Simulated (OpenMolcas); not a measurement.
## PH2: single-point calculation (part 1 of 2)

- system: PH2, multiplicity 2, SMILES [PH2]
- method: MRCI/pcseg-0 (OpenMolcas 26.06)

The geometry comes from this level: PBE0-D4/def2-TZVP.

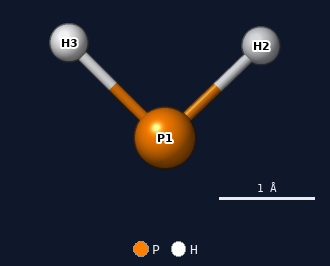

Fig. 1: The structure as given in the input (ball-and-stick view, seen on its broad side; atoms are numbered from 1 in the order of the input). Bond lengths as drawn: H–P 1.42 Å.

Input:
```
&GATEWAY
 BasLib = $CurrDir
 Coord
 3
 angstrom
 P        0.525730      -0.309370       0.258210
 H        0.114640       1.051490       0.176750
 H       -0.640370      -0.742120      -0.434970
 Basis = pcseg-0
 Group = NoSym

&SEWARD

&RASSCF
 FileOrb = $CurrDir/step2.RasOrb
 Spin = 2
 Nactel = 3 0 0
 Inactive = 7
 Ras2 = 3
 OrbListing = Nothing

&MOTRA
 LumOrb
 Frozen = 5

&GUGA
 Electrons = 7
 Spin = 2
 Inactive = 2
 Active = 3
 CIAll = 1

&MRCI
 SDCI
```

Command:
```bash
export MOLCAS_MEM=1860
pymolcas step5.input > step5.log
```

What the program printed:
```
--- Start Module: gateway ---

                                              &GATEWAY

                       available to each process: 1.9 GB of memory, 1 thread

 Basis Set     1 Label: P.PCSEG-0
 Basis set is read from library:.
 basistype.tbl is not found

 Basis Set     2 Label: H.PCSEG-0
 Basis set is read from library:.
 basistype.tbl is not found

++    Symmetry information:
      ---------------------

                    Character Table for C1

                             E
                    a        1  x, y, xy, Rz, z, xz, Ry, yz, Rx, I
--

++    Basis set information:
      ----------------------

      Basis set label: P.PCSEG-0.........

      Electronic valence basis set:
      ------------------
      Associated Effective Charge  15.000000 au
      Associated Actual Charge     15.000000 au
      Nuclear Model: Point charge

      Shell  nPrim  nBasis  Cartesian Spherical Contaminant
         s       9       4        X
         p       6       3        X

      Basis set label: H.PCSEG-0.........

      Electronic valence basis set:
      ------------------
      Associated Effective Charge   1.000000 au
      Associated Actual Charge      1.000000 au
      Nuclear Model: Point charge

      Shell  nPrim  nBasis  Cartesian Spherical Contaminant
         s       3       2        X
--

++    Molecular structure info:
      -------------------------

                    ************************************************
                    **** Cartesian Coordinates / bohr, angstrom ****
                    ************************************************

     Center  Label                x              y              z                     x              y              z
        1      P1               0.993486      -0.584625       0.487946              0.525730      -0.309370       0.258210
        2      H2               0.216638       1.987028       0.334009              0.114640       1.051490       0.176750
        3      H3              -1.210124      -1.402404      -0.821974             -0.640370      -0.742120      -0.434970

                    ***************************************
                    *    InterNuclear Distances / bohr    *
                    ***************************************

               1 P1            2 H2            3 H3
    1 P1       0.000000
    2 H2       2.690834        0.000000
    3 H3       2.690827        3.854892        0.000000

                    *******************************************
                    *    InterNuclear Distances / angstrom    *
                    *******************************************

               1 P1            2 H2            3 H3
    1 P1       0.000000
    2 H2       1.423928        0.000000
    3 H3       1.423924        2.039921        0.000000

                    **************************************
                    *    Valence Bond Angles / degree    *
                    **************************************
                          Atom centers                 Phi
                      2 H2       1 P1       3 H3        91.50
--

            Nuclear Potential Energy             11.40838568 au

--- Stop Module: gateway /rc=_RC_ALL_IS_WELL_ ---

--- Start Module: seward ---

                                              &SEWARD

                       available to each process: 1.9 GB of memory, 1 thread

               SEWARD will generate:
                  Multipole Moment integrals up to order  2
                  Kinetic Energy integrals
                  Nuclear Attraction integrals (point charge)
                  One-Electron Hamiltonian integrals
                  Velocity integrals
                  Orbital angular momentum around (  0.9024  -0.5310   0.4432 )
                  Velocity quadrupole around (  0.9024  -0.5310   0.4432 )
                  Two-Electron Repulsion integrals

                   Integrals are discarded if absolute value <: 1.00E-14
                   Integral cutoff threshold is set to       <: 1.00E-16

            Nuclear Potential Energy             11.40838568 au

      Basis set specifications :
      Symmetry species         a
      Basis functions           17

--- Stop Module: seward /rc=_RC_ALL_IS_WELL_ ---

--- Start Module: rasscf ---

                                              &RASSCF

                       available to each process: 1.9 GB of memory, 1 thread

      Header of the ONEINT file:
      --------------------------

      OrdInt status: non-squared

      Cartesian coordinates in angstrom:
      -----------------------------------------------------
      No.  Label        X            Y            Z
      -----------------------------------------------------
       1   P1         0.52573000  -0.30937000   0.25821000
       2   H2         0.11464000   1.05149000   0.17675000
       3   H3        -0.64037000  -0.74212000  -0.43497000
      -----------------------------------------------------
      Nuclear repulsion energy =   11.40838568

++    Wave function specifications:
      -----------------------------

      Number of closed shell electrons          14
      Number of electrons in active shells       3
      Max number of holes in RAS1 space          0
      Max nr of electrons in RAS3 space          0
      Number of inactive orbitals                7
      Number of active orbitals                  3
      Number of secondary orbitals               7
      Spin quantum number                      0.5
      State symmetry                             1
--

++    Orbital specifications:
      -----------------------

      Symmetry species                           1
                                                 a
      Frozen orbitals                            0
      Inactive orbitals                          7
      Active orbitals                            3
      RAS1 orbitals                              0
      RAS2 orbitals                              3
      RAS3 orbitals                              0
      Secondary orbitals                         7
      Deleted orbitals                           0
      Number of basis functions                 17
--

++    CI expansion specifications:
      ----------------------------

      Number of CSFs                             8
      Number of determinants                     9
      Number of root(s) required                 1
      Root chosen for geometry opt.              1
      CI root used                               1

      highest root included in the CI            1
      max. size of the explicit Hamiltonian      8
--

++    Optimization specifications:
      ----------------------------

      RASSCF algorithm: Conventional
      Maximum number of macro iterations       200
      Maximum number of SX iterations          100
      Threshold for RASSCF energy            1.000E-08
      Threshold for max MO rotation          1.000E-01
      Threshold for max BLB element          1.000E-04
      Level shift parameter                  5.000E-01
      Make Quasi-Newton update
--

      The MO-coefficients are taken from the file:
      step2.RasOrb
      Title: RASSCF average (pseudo-natural) orbitals

      Total molecular charge    0.00

      ************************************************************************************************************************
      *                                            Wave function control section                                             *
      ************************************************************************************************************************

                                         RASSCF iterations: Energy and convergence statistics
                                         ----------------------------------------------------

          iter iter root      energy       change     param      element    value   shift minimum  type update hh:mm:ss
 Nr of preliminary CI iterations:   1
        1   1    4    1  -341.42430314    0.00E+00  -5.15E-06    7  10 1 -2.04E-06   0.22   0.00    SX    NO    0:00:00
        2   1    3    1  -341.42430314   -1.97E-11   2.98E-06    7  10 1 -9.68E-07   0.22   0.00    SX    NO    0:00:00
        3   1    3    1  -341.42430314   -4.15E-12   1.87E-06    7  10 1 -5.57E-07   0.22   0.00    SX    NO    0:00:00
        4   1    2    1  -341.42430314   -1.71E-12   1.13E-06    7  10 1 -3.36E-07   0.22   0.00    SX    NO    0:00:00
      Convergence after  4 iterations
        5   1    2    1  -341.42430314   -7.39E-13   1.13E-06    8  11 1  1.91E-07   0.22   0.00    SX    NO    0:00:00

      ************************************************************************************************************************
                                                      Wave function printout:
                       occupation of active orbitals, and spin coupling of open shells (u,d: Spin up or down)
      ************************************************************************************************************************

      Note: transformation to natural orbitals
      has been made, which may change the order of the CSFs.

      printout of CI-coefficients larger than  0.05 for root  1
      energy=    -341.424303
      conf/sym  111     Coeff  Weight
             1  2u0  -0.99236 0.98478
             8  0u2  -0.11799 0.01392

      Natural orbitals and occupation numbers for root  1
      sym 1:   1.970864   1.000000   0.029136

      ************************************************************************************************************************
      *                                                    Final results                                                     *
      ************************************************************************************************************************

++    Final optimization conditions:
      ------------------------------

      Average CI energy                            -341.42430314
      RASSCF energy for state  1                   -341.42430314
      Super-CI energy                                -0.00000000
      RASSCF energy change                           -0.00000000
      Max change in MO coefficients               1.483E-06
      Max non-diagonal density matrix element     1.126E-06
      Maximum BLB matrix element                  1.909E-07
      (orbital pair   8,  11 in symmetry   1)
      Norm of electronic gradient            3.333E-07
--

      Final state energy(ies):
      ------------------------

::    RASSCF root number  1 Total energy:   -341.42430314
      Von Neumann Entropy (Root   1) =  0.60974

      Mulliken population analysis for root number:  1
      -----------------------------------------------

++    Molecular charges:
      ------------------

      Mulliken charges per centre
      ---------------------------

                P1      H2      H3
      Total   14.9899  0.9944  1.0157

      N-E      0.0101  0.0056 -0.0157

      Total electronic charge=   17.000000

      Total            charge=   -0.000000
--

      Expectation values of various properties for root number:  1
      -----------------------------------------------------------

++    Molecular properties:
      ---------------------

      Charge (e):
                      =   -0.0000
      Dipole Moment (debye):
      Origin of the operator (angstrom)=    0.4775   -0.2810    0.2345
                   X= -1.0727E+00               Y=  6.8673E-01               Z= -5.2086E-01           Total=  1.3760E+00
      Quadrupole Moment (debye*angstrom):
      Origin of the operator (angstrom)=    0.4775   -0.2810    0.2345
                  XX= -1.5856E+01              XY=  4.5858E-01              XZ= -3.9317E-01              YY= -1.5133E+01
                  YZ=  2.4623E-01              ZZ= -1.5250E+01
      In traceless form (debye*angstrom)
                  XX= -6.6493E-01              XY=  6.8788E-01              XZ= -5.8975E-01              YY=  4.1999E-01
                  YZ=  3.6935E-01              ZZ=  2.4493E-01
--

      Mulliken spin population analysis for root number:  1
      ---------------------------------------------------

++    Molecular charges:
      ------------------

      Mulliken spin population per centre
      ---------------------------

                P1      H2      H3
      Total    1.0391 -0.0391  0.0000

      Total electronic spin=    1.000000
--

      Average orbitals are written to the RASORB file
      Natural orbitals for root   1 are written to the RASORB.1 file
      Spin density orbitals for root   1 are written to the SPDORB.1 file

--- Stop Module: rasscf /rc=_RC_ALL_IS_WELL_ ---

--- Start Module: motra ---

                                               &MOTRA

                       available to each process: 1.9 GB of memory, 1 thread

      *** WARNING: Default frozen orbitals is overwritten by user input.
      *** Default values:   5

      Header of the integral files:

      Header of MO coefficients source file:
      * RASSCF average (pseudo-natural) orbitals

      Cartesian coordinates in angstrom:
      -----------------------------------------------------
      No.  Label        X            Y            Z
      -----------------------------------------------------
       1   P1         0.52573000  -0.30937000   0.25821000
       2   H2         0.11464000   1.05149000   0.17675000
       3   H3        -0.64037000  -0.74212000  -0.43497000
      -----------------------------------------------------
      Nuclear repulsion energy =   11.40838568

      Orbital specifications:
      -----------------------

      Symmetry species:              1
      Number of basis functions:    17
      Frozen orbitals:               5
      Deleted orbitals:              0
      Number of orbitals used:      12

       SYMMETRY  BASIS FUNCTIONS       ORBITALS      INTEGRALS   CPU(SEC)  I/O(SEC)
        1 1 1 1   17  17  17  17    12  12  12  12        3081       0.00      0.00

       TOTAL CPU TIME(SEC)    0.00TOTAL I/O TIME(SEC)    0.00

--- Stop Module: motra /rc=_RC_ALL_IS_WELL_ ---

--- Start Module: guga ---

                                               &GUGA

                       available to each process: 1.9 GB of memory, 1 thread

      ************************************************************************************************************************
      *                                                        Title:                                                        *
      *                                                 (No title was given)                                                 *
      ************************************************************************************************************************

      ALL SINGLE AND DOUBLE REPLACEMENTS

      NUMBER OF ELECTRONS IN CI         7
      TOTAL SPIN QUANTUM NUMBER      0.50
```

Time and hardware: the OpenMolcas run behind this (3 atoms in its input) needed 1.8 s of wall time on one thread of Arm Neoverse V1. The host was shared with other jobs, which can slow a run.
